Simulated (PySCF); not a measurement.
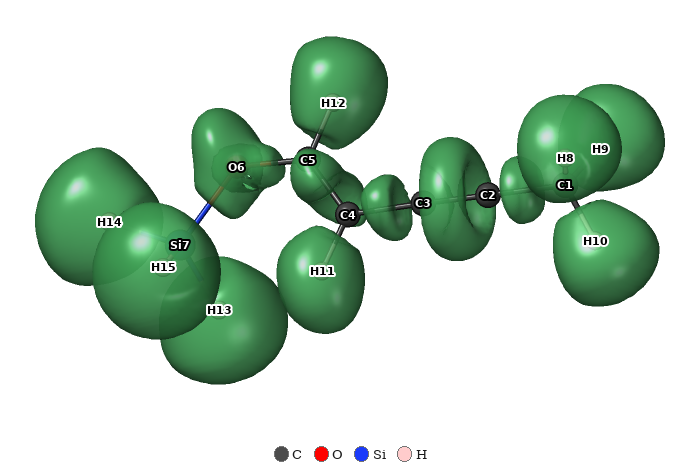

Figure 1: C$_{5}$H$_{8}$OSi (SMILES CC#C/C=C/O[SiH3]). Isosurface of the electron localisation function at 0.75 (green), seen at a tilt. Only the valence region is drawn (cores and ρ < 0.01 e/Å³ removed).

Geometry: PBE0-D3(BJ)/def2-SVP.

Theory: PBE0/pcSseg-1, SCF density, gas phase, non-relativistic in PySCF 2.14.0.

```csv
atom,x (Å),y (Å),z (Å)
C,-3.7253,-0.3876,0.7461
C,-2.3042,-0.3697,0.4463
C,-1.1129,-0.3495,0.2024
C,0.2757,-0.3558,-0.0884
C,1.0285,0.7622,-0.1178
O,2.3412,0.8200,-0.3820
Si,3.3843,-0.4634,-0.7073
H,-4.3310,-0.1727,-0.1494
H,-3.9803,0.3644,1.5096
H,-4.0364,-1.3719,1.1306
H,0.7404,-1.3285,-0.2968
H,0.5930,1.7461,0.0831
H,3.3904,-1.4206,0.4376
H,4.7183,0.1635,-0.8864
H,2.9574,-1.1732,-1.9486
```

Describe the localisation domains.

Answer. The ELF exceeds this value in four regions between bonded C–C atoms (shared pairs), eight regions around hydrogen nuclei and one region on O in which the atom's valence shell and bonds are merged.

Values along some short contacts:
C–C (1.22 Å): the ELF peaks at about 0.85 between the atoms (a short, multiple covalent bond). C–O (1.34 Å): the ELF peaks at about 0.90 between the atoms (a shared but strongly polarised pair).

Cost: the PBE0/pcSseg-1 NMR shielding run behind this (15 atoms in its input) took 76 s of wall time on one thread of Intel Xeon at 2.5 GHz, with a peak memory of 0.79 GiB. The host was shared with other jobs, which can slow a run.
